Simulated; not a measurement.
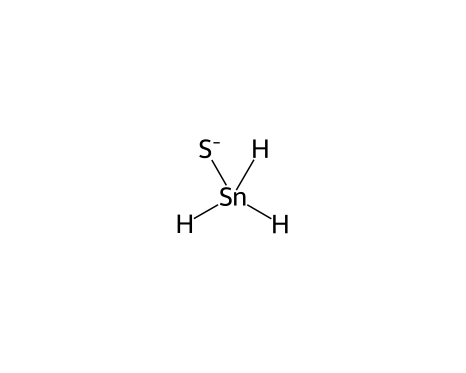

(Drawn from a calculation with the program.)

A structural formula. The species has charge −1 and is a spin singlet.

Question: Write the SMILES.

Answer: [S-][SnH3]

Question: What is the molecular formula?

Answer: H3SSn, charge -1.

Question: An optimisation with PBE0-D4/def2-TZVPD gave a structure of which point group?

Answer: C3v.

Time and hardware: a run of the PBE0-D4/def2-TZVPD relaxation behind this (5 atoms in its input) took 12 s of wall time on 2 threads of Intel Xeon Platinum 8375C. The host was shared with other jobs. The program was a development build.
